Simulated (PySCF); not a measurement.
**1-butanesulfonic acid (C4H10O3S): runs on many settings**

Aim: see how 1-butanesulfonic acid (C4H10O3S) (`CCCCS(=O)(=O)O`) answers to the choice of functional, basis, grid and SCF options, and what happens with inputs that are wrong on purpose.

The runs use PySCF 2.14.0, with density-fitted response routines of our own; the level of theory stands in each step. All values are computed, except where a source is named. Atoms count from 0, in the outputs and in this text.

### Step 1. The molecule as given

18 atoms, charge 0, multiplicity 1; geometry from: GFN2-xTB.

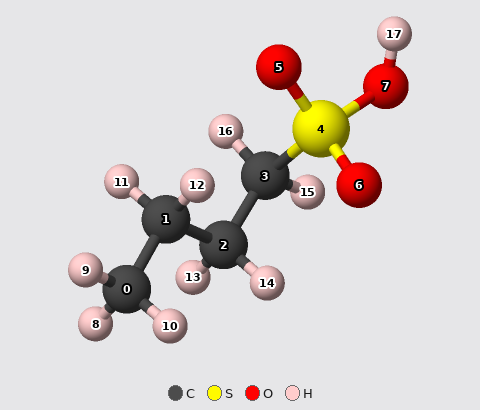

The starting geometry (carbon dark grey, sulfur yellow, oxygen red, hydrogen pink), atoms numbered.

### Step 2. Shielding tensors: wB97X/IGLO-II

Job settings and geometry (Å):

```
{"job": {"kind": "nmr", "xc": "wB97X", "basis": "IGLO-II", "pop": true, "scf": {"conv": 1e-06}, "grid": 4}, "charge": 0, "multiplicity": 1}
C     -2.531974     0.621004    -0.191133
C     -1.156067     0.006647    -0.419053
C     -0.491380    -0.384115     0.899141
C      0.902071    -0.928332     0.671588
S      1.907566     0.377323    -0.058870
O      1.906707     0.333338    -1.490906
O      1.653497     1.627354     0.578739
O      3.370571    -0.159948     0.403585
H     -3.183751    -0.078476     0.328393
H     -2.993689     0.881756    -1.139510
H     -2.447093     1.523082     0.409158
H     -1.249694    -0.876514    -1.054812
H     -0.513412     0.721569    -0.934749
H     -1.102156    -1.127718     1.418280
H     -0.410673     0.499674     1.534451
H      1.408288    -1.189927     1.594678
H      0.929430    -1.753156    -0.032952
H      3.992997    -0.087243    -0.321965
```

Level: GIAO wB97X/IGLO-II NMR shielding, non-relativistic, gas phase.

The run is started by

```bash
> OMP_NUM_THREADS=1 python probes_run.py task.json out
```

This one command runs all jobs of the session in turn.

Standard output:

```text
final grid: 384984 points
cycle   1  E = -781.9810494158  dE =  2.093e+00  |g| = 1.285e+00  |ddm| = 3.385e+00
cycle   2  E = -781.8481970632  dE =  1.329e-01  |g| = 1.639e+00  |ddm| = 1.590e+00
cycle   3  E = -782.2713164428  dE = -4.231e-01  |g| = 1.167e-01  |ddm| = 8.884e-01
cycle   4  E = -782.2730136084  dE = -1.697e-03  |g| = 6.901e-02  |ddm| = 9.768e-02
cycle   5  E = -782.2737704071  dE = -7.568e-04  |g| = 1.094e-02  |ddm| = 4.027e-02
cycle   6  E = -782.2737948315  dE = -2.442e-05  |g| = 3.101e-03  |ddm| = 1.021e-02
cycle   7  E = -782.2737971751  dE = -2.344e-06  |g| = 1.034e-03  |ddm| = 3.251e-03
cycle   8  E = -782.2737973781  dE = -2.030e-07  |g| = 5.092e-04  |ddm| = 1.038e-03
converged SCF energy = -782.2737973781

GIAO shielding tensors (ppm)
atom      isotropic    diamagn.    paramagn.     s11        s22        s33       span
  0 C      175.674     241.458     -65.784    164.756    168.809    193.456     28.701
  1 C      165.465     246.054     -80.589    153.891    165.860    176.644     22.753
  2 C      162.627     246.278     -83.650    152.341    157.810    177.731     25.390
  3 C      132.013     248.169    -116.156    105.171    123.189    167.679     62.509
  4 S      175.435    1051.275    -875.840     32.125    148.584    345.597    313.473
  5 O       97.109     406.971    -309.862     57.505     93.077    140.745     83.240
  6 O      106.496     406.422    -299.926     57.436     99.962    162.090    104.654
  7 O      132.175     387.995    -255.820     43.247     59.953    293.325    250.078
  8 H       31.417      30.075       1.342     27.165     29.399     37.687     10.522
  9 H       31.026      29.537       1.489     26.224     28.442     38.414     12.191
 10 H       31.264      30.535       0.729     26.781     29.944     37.067     10.286
 11 H       30.866      33.354      -2.488     25.882     30.774     35.942     10.060
 12 H       30.000      35.061      -5.061     23.502     30.673     35.823     12.321
 13 H       30.622      32.133      -1.511     25.645     29.640     36.579     10.934
 14 H       30.174      33.743      -3.569     26.353     30.168     34.000      7.647
 15 H       28.977      30.633      -1.656     24.383     29.167     33.382      8.999
 16 H       29.224      32.085      -2.861     25.942     28.851     32.880      6.937
 17 H       27.693      27.491       0.203     22.945     23.486     36.648     13.704
```

Wall time 98 s (1 thread of Arm Neoverse V2, shared host); peak memory 1.2 GiB.

The references, computed at this level on geometries of the same kind, shield at (ppm): ¹H TMS 32.24, ¹³C TMS 191.9, ¹⁷O H2O 336.8. Their shielding less the atom's gives the shift. The references are single molecules in the gas phase, so shifts against H2O, NH3, PH3, H3PO4 or CFCl3 are not on the usual liquid scales and can be off by tens of ppm. Atoms listed in one row are averaged.

| atoms | environment | σ (ppm) | δ (ppm) |
| --- | --- | --- | --- |
| C3 | sp3 CH2 bonded to S | 132.0 | 59.9 |
| C2 | sp3 CH2 | 162.6 | 29.2 |
| C1 | sp3 CH2 | 165.5 | 26.4 |
| C0 | methyl carbon | 175.7 | 16.2 |
| H17 | hydrogen on an oxygen bonded to S | 27.69 | 4.55 |
| H15, H16 | hydrogen on an sp3 CH2 bonded to S | 29.10 | 3.14 |
| H13, H14 | hydrogen on an sp3 CH2 | 30.40 | 1.85 |
| H11, H12 | hydrogen on an sp3 CH2 | 30.43 | 1.81 |
| H8, H9, H10 | hydrogen on a methyl carbon | 31.24 | 1.01 |
| S4 | sulfonyl sulfur | 175 | – |
| O5, O6 | S=O oxygen | 101.8 | 235.0 |
| O7 | oxygen bonded to S, H | 132.2 | 204.6 |

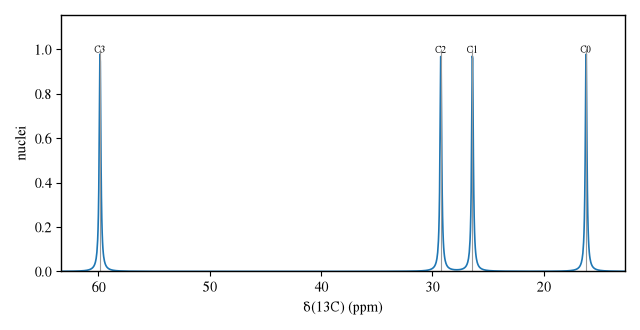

¹³C lines at the computed shifts, without couplings. Lines are broadened to a width of 0.17 ppm (Lorentzian).

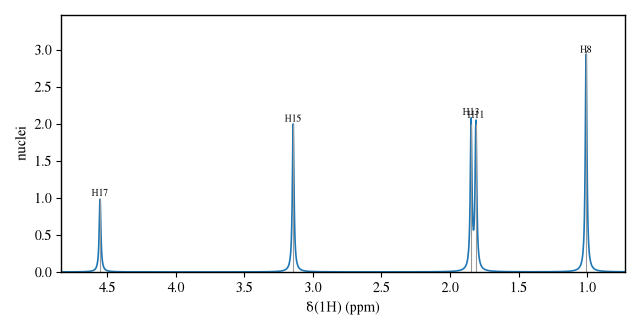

¹H lines at the computed shifts, without couplings. Lines are broadened to a width of 0.01 ppm (Lorentzian).

The run also stored atomic charges by several schemes (e):

| atoms | Mulliken | IAO | Hirshfeld | ESP fit |
| --- | --- | --- | --- | --- |
| C0 | -0.19 | -0.42 | -0.12 | -0.53 |
| C1 | -0.14 | -0.25 | -0.07 | 0.22 |
| C2 | -0.16 | -0.26 | -0.07 | 0.03 |
| C3 | -0.23 | -0.46 | -0.07 | -0.49 |
| S4 | 1.01 | 2.21 | 0.57 | 1.18 |
| O5, O6 | -0.50 | -0.90 | -0.30 | -0.53 |
| O7 | -0.46 | -0.75 | -0.22 | -0.64 |

ESP fit charges:

C0 -0.53; C1 0.22; C2 0.03; C3 -0.49; S4 1.18; O5 -0.58; O6 -0.49; O7 -0.64; H8 0.12; H9 0.14; H10 0.13; H11 -0.01; H12 0.01; H13 0.04; H14 0.03; H15 0.21; H16 0.16; H17 0.47

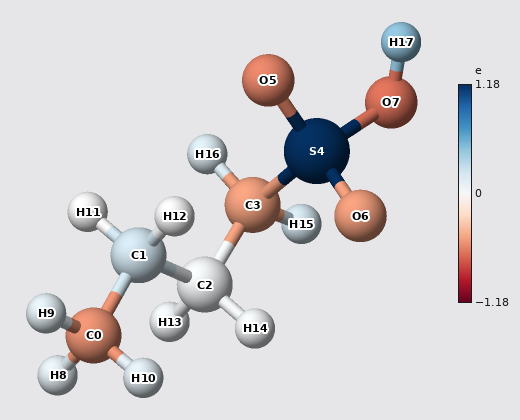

ESP fit charges, as colours on the atoms.

Mayer bond orders: C0–C1 0.99, C1–C2 0.96, C2–C3 0.94, C3–S4 0.91, S4–O5 1.84, S4–O6 1.87, S4–O7 1.02.

The fields below are evaluated on a grid from the run's orbitals.

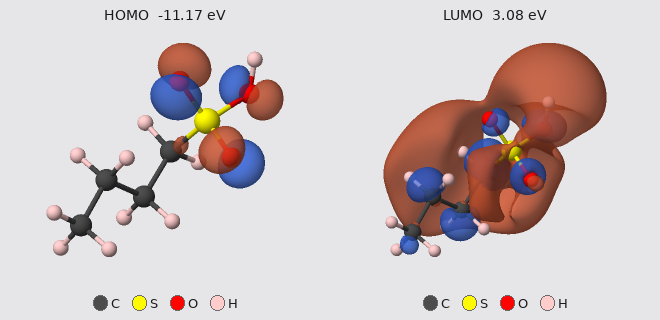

Frontier orbitals at wB97X/IGLO-II; each surface holds 70 % of the orbital's density, blue and red mark the sign.

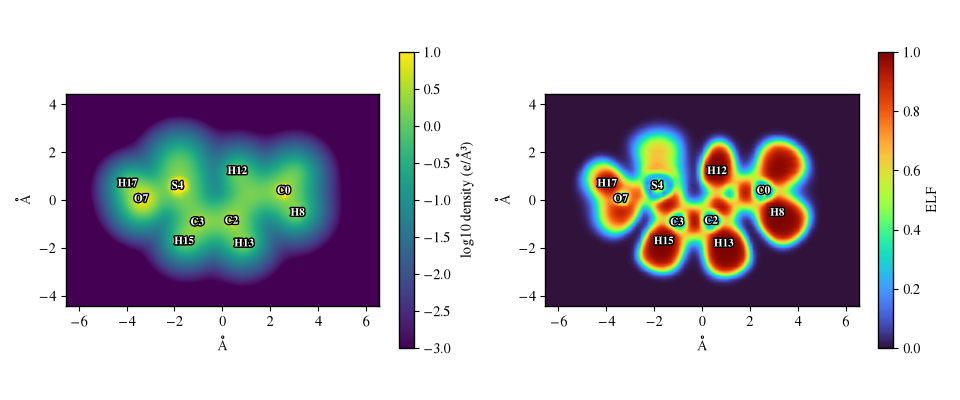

Density (left) and ELF (right) in a plane through or near 10 of the atoms.

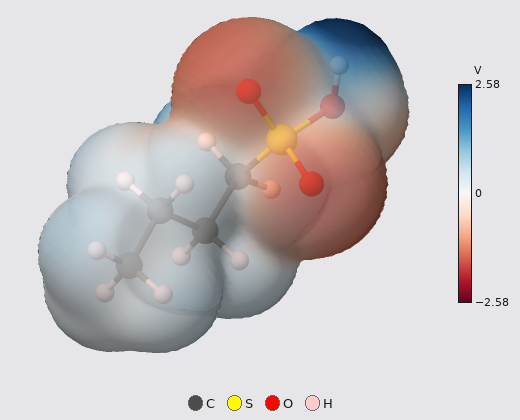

Electrostatic potential on the surface of density 0.002 e/bohr³; red is low, blue high. It runs from -1.52 V near O6 to 2.58 V near H17.

### Step 3. Shielding tensors: BP86/pcSseg-1 in dimethylsulfoxide

Same as in step 2 but for these lines:

```diff
@@ -1,2 +1,2 @@
-{"job": {"kind": "nmr", "xc": "wB97X", "basis": "IGLO-II", "pop": true, "scf": {"conv": 1e-06}, "grid": 4}, "charge": 0, "multiplicity": 1}
+{"job": {"kind": "nmr", "xc": "BP86", "basis": "pcSseg-1", "solvent": "dimethylsulfoxide", "pop": false}, "charge": 0, "multiplicity": 1}
 C     -2.531974     0.621004    -0.191133
```

Method: GIAO BP86/pcSseg-1 NMR shielding, non-relativistic, IEF-PCM dimethylsulfoxide.

Standard output:

```text
coarse grid: 15432 points
cycle   1  E = -781.7741293358  dE =  1.602e+00  |g| = 1.434e+00  |ddm| = 3.979e+00
cycle   2  E = -780.6201162777  dE =  1.154e+00  |g| = 2.862e+00  |ddm| = 3.122e+00
cycle   3  E = -782.1095804062  dE = -1.489e+00  |g| = 4.063e-01  |ddm| = 2.415e+00
cycle   4  E = -782.1404553142  dE = -3.087e-02  |g| = 1.667e-01  |ddm| = 4.204e-01
cycle   5  E = -782.1445526131  dE = -4.097e-03  |g| = 6.691e-02  |ddm| = 1.365e-01
cycle   6  E = -782.1454470169  dE = -8.944e-04  |g| = 1.450e-02  |ddm| = 5.871e-02
cycle   7  E = -782.1454851651  dE = -3.815e-05  |g| = 5.659e-03  |ddm| = 1.463e-02
cycle   8  E = -782.1454904372  dE = -5.272e-06  |g| = 2.374e-03  |ddm| = 5.127e-03
final grid: 143928 points
cycle   9  E = -782.2598639828  dE = -5.628e-05  |g| = 1.319e-02  |ddm| = 3.676e-02
cycle  10  E = -782.2597526261  dE =  1.114e-04  |g| = 2.737e-02  |ddm| = 3.024e-02
cycle  11  E = -782.2598944907  dE = -1.419e-04  |g| = 3.809e-03  |ddm| = 2.158e-02
cycle  12  E = -782.2598973845  dE = -2.894e-06  |g| = 6.792e-04  |ddm| = 3.090e-03
cycle  13  E = -782.2598973577  dE =  2.681e-08  |g| = 3.251e-04  |ddm| = 7.028e-04
cycle  14  E = -782.2598973784  dE = -2.074e-08  |g| = 6.077e-05  |ddm| = 2.656e-04
cycle  15  E = -782.2598973790  dE = -5.766e-10  |g| = 2.626e-05  |ddm| = 6.017e-05
converged SCF energy = -782.2598973790

GIAO shielding tensors (ppm)
atom      isotropic    diamagn.    paramagn.     s11        s22        s33       span
  0 C      166.010     246.421     -80.411    154.494    158.474    185.061     30.567
  1 C      153.447     251.983     -98.535    142.685    152.725    164.931     22.246
  2 C      151.316     253.169    -101.853    141.508    145.645    166.794     25.286
  3 C      117.117     257.818    -140.700     86.369    107.049    157.934     71.565
  4 S      160.565    1052.322    -891.757     28.321    136.592    316.782    288.461
  5 O       84.262     404.923    -320.661     47.308     79.282    126.196     78.889
  6 O       99.904     404.626    -304.722     54.087     89.228    156.396    102.309
  7 O      115.128     391.129    -276.001     23.668     38.827    282.889    259.221
  8 H       30.726      29.256       1.470     26.669     28.658     36.852     10.183
  9 H       30.435      28.690       1.745     25.834     27.793     37.678     11.844
 10 H       30.776      30.344       0.431     26.478     29.488     36.360      9.883
 11 H       30.239      33.625      -3.386     25.552     30.238     34.928      9.376
 12 H       29.890      35.761      -5.871     23.644     30.576     35.450     11.805
 13 H       29.802      32.264      -2.462     25.109     28.715     35.582     10.472
 14 H       29.836      34.580      -4.744     26.114     30.104     33.289      7.175
 15 H       27.856      30.265      -2.409     23.117     28.351     32.100      8.983
 16 H       28.215      32.424      -4.209     24.799     27.947     31.898      7.099
 17 H       26.278      27.746      -1.468     21.295     21.941     35.598     14.303
```

Wall time 25 s (1 thread of Arm Neoverse V2, shared host); peak memory 0.83 GiB.

Key values: δ C3 66.1, C2 31.9, C1 29.8, C0 17.2, H17 5.41, H15 3.65 ppm (means over like atoms).

### Step 4. Shielding tensors: KT2/pcseg-1

Same as in step 3 but for these lines:

```diff
@@ -1,2 +1,2 @@
-{"job": {"kind": "nmr", "xc": "BP86", "basis": "pcSseg-1", "solvent": "dimethylsulfoxide", "pop": false}, "charge": 0, "multiplicity": 1}
+{"job": {"kind": "nmr", "xc": "KT2", "basis": "pcseg-1", "pop": false, "grid": 4}, "charge": 0, "multiplicity": 1}
 C     -2.531974     0.621004    -0.191133
```

With the program's defaults for keys left out, this is: GIAO KT2/pcseg-1 NMR shielding, non-relativistic, gas phase.

Standard output:

```text
coarse grid: 15432 points
cycle   1  E = -790.7432768076  dE =  1.638e+00  |g| = 1.301e+00  |ddm| = 4.449e+00
cycle   2  E = -789.5327793943  dE =  1.210e+00  |g| = 2.759e+00  |ddm| = 3.845e+00
cycle   3  E = -791.0345853744  dE = -1.502e+00  |g| = 4.662e-01  |ddm| = 3.030e+00
cycle   4  E = -791.0781571685  dE = -4.357e-02  |g| = 1.688e-01  |ddm| = 5.713e-01
cycle   5  E = -791.0823728495  dE = -4.216e-03  |g| = 7.422e-02  |ddm| = 1.813e-01
cycle   6  E = -791.0835741484  dE = -1.201e-03  |g| = 2.007e-02  |ddm| = 8.326e-02
cycle   7  E = -791.0836451041  dE = -7.096e-05  |g| = 8.842e-03  |ddm| = 2.411e-02
cycle   8  E = -791.0836602976  dE = -1.519e-05  |g| = 2.205e-03  |ddm| = 9.177e-03
cycle   9  E = -791.0836613806  dE = -1.083e-06  |g| = 4.639e-04  |ddm| = 3.058e-03
final grid: 384984 points
cycle  10  E = -791.2340980115  dE = -1.652e-04  |g| = 1.871e-02  |ddm| = 6.353e-02
cycle  11  E = -791.2339758128  dE =  1.222e-04  |g| = 3.065e-02  |ddm| = 4.177e-02
cycle  12  E = -791.2341697437  dE = -1.939e-04  |g| = 4.632e-03  |ddm| = 2.807e-02
cycle  13  E = -791.2341743082  dE = -4.564e-06  |g| = 8.526e-04  |ddm| = 4.832e-03
cycle  14  E = -791.2341744329  dE = -1.247e-07  |g| = 3.006e-04  |ddm| = 9.735e-04
cycle  15  E = -791.2341744511  dE = -1.824e-08  |g| = 9.688e-05  |ddm| = 3.509e-04
cycle  16  E = -791.2341744527  dE = -1.628e-09  |g| = 4.378e-05  |ddm| = 1.289e-04
cycle  17  E = -791.2341744531  dE = -3.479e-10  |g| = 1.564e-05  |ddm| = 4.884e-05
converged SCF energy = -791.2341744531

GIAO shielding tensors (ppm)
atom      isotropic    diamagn.    paramagn.     s11        s22        s33       span
  0 C      176.797     246.615     -69.818    165.169    169.122    196.099     30.930
  1 C      165.437     252.467     -87.030    152.439    165.518    178.355     25.916
  2 C      162.381     254.076     -91.695    151.742    156.494    178.907     27.165
  3 C      134.208     260.575    -126.368    104.799    127.915    169.909     65.110
  4 S      180.348    1051.681    -871.333     34.672    147.848    358.523    323.851
  5 O       95.032     400.146    -305.114     63.870     91.653    129.574     65.704
  6 O      107.395     399.352    -291.957     64.895     96.098    161.191     96.296
  7 O      123.768     390.297    -266.529     33.134     48.295    289.875    256.741
  8 H       30.907      29.313       1.595     26.869     28.871     36.982     10.113
  9 H       30.431      28.510       1.921     25.860     27.786     37.647     11.788
 10 H       30.775      30.124       0.651     26.477     29.438     36.411      9.933
 11 H       30.527      34.011      -3.484     25.833     30.554     35.194      9.362
 12 H       29.752      35.466      -5.713     23.381     30.565     35.311     11.930
 13 H       30.201      33.079      -2.878     25.580     29.199     35.823     10.244
 14 H       29.851      34.715      -4.864     26.115     30.111     33.328      7.213
 15 H       28.373      31.273      -2.900     23.612     28.876     32.630      9.018
 16 H       28.808      33.605      -4.797     25.435     28.506     32.483      7.048
 17 H       27.432      28.935      -1.503     22.347     23.359     36.591     14.244
```

Run time: 57 s. Hardware: 1 thread of Arm Neoverse V2, shared host; peak memory 0.69 GiB.

In short: δ C3 60.9, C2 32.7, C1 29.6, C0 18.3, H17 4.35, H15 3.19 ppm (means over like atoms).

[end of part 1 of 2]
